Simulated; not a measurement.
Input of the run:

```
crystal:
  lattice:
    - [4.2719253742, 0.0, 0.0]
    - [-2.1359626871, 3.6995958971, 0.0]
    - [0.0, 0.0, 4.6881915626]
  atoms:
    - { symbol: Ti, position: [0.6666666667, 0.3333333333, 0.0], spin: 1.3 }
    - { symbol: Ti, position: [0.3333333333, 0.6666666667, 0.0], spin: 0.99 }
    - { symbol: Zn, position: [0.6666666667, 0.3333333333, 0.5] }
    - { symbol: "N", position: [0.3333333333, 0.6666666667, 0.5], spin: -0.16 }
basis:
  ecutwfc: 420
kpoints:
  mp_grid: { grid: [12, 12, 10] }
  band_path:
    path:
      - [[0.0, 0.0, 0.0], [0.5, 0.0, 0.0], [0.33333333, 0.33333333, 0.0], [0.0, 0.0, 0.0], [0.0, 0.0, 0.5], [0.5, 0.0, 0.5], [0.33333333, 0.33333333, 0.5], [0.0, 0.0, 0.5]]
      - [[0.5, 0.0, 0.5], [0.5, 0.0, 0.0]]
      - [[0.33333333, 0.33333333, 0.5], [0.33333333, 0.33333333, 0.0]]
    npoints: 14
hamiltonian:
  xc: pbe
scf:
  occupations: { method: gaussian, width: 0.1 }
  n_extra_bands: 10
output:
  forces: true
  stress: true
  eigenvalues: true
  populations: true
  dos: { projected: true, de: 0.02, nscf_kmesh: { grid: [15, 15, 12] } }
  bader: true
  write_density: true
  write_potential: true
  elf: true
  volumetric_format: npy
magnetization:
  spin_polarized: true
checkpoint:
  read: start.run
  write: ck
  compress: false
  write_wavefunctions: false
  write_every: 100000
```

Run as:
```bash
dft run input.yaml --threads 1 --pin off --max-ram 2560MiB --backend cpu --events-out ev --progress --plain --runs-dir out
```

What does the calculation give for the electronic structure? The path is Γ–M–K–Γ–A–L–H–A|L–M|H–K.

A metal: bands cross the Fermi level along this path. The density of states at the Fermi level is about 3.1 per eV and cell (mean within 0.25 eV), or 0.77 per atom. By projected weight, the states within 0.3 eV of the Fermi level are Ti 3d (75 %). At the Fermi level spin up gives about 1.8 and spin down about 1.2 states per eV, a polarisation (up − down)/(up + down) of about 0.2.

The structure is an invented one, so it need not be a known or stable phase.

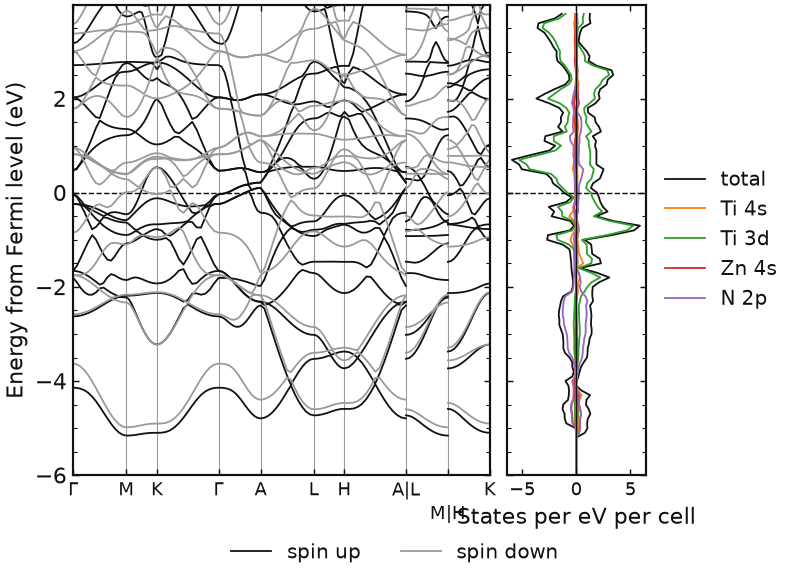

Band structure and density of states. Energies are counted from the Fermi level. The partial curves are projected on Löwdin-orthogonalised atomic shells. Spin-down states are drawn negative.

The calculation behind this (4 atoms in its input, 2 SCF iterations) took 2.8 min of wall time on one thread of Intel Xeon Platinum 8175M (Skylake/Cascade Lake), with a peak memory of 0.72 GiB. The host was shared, so the time is rough. The program was a development build.
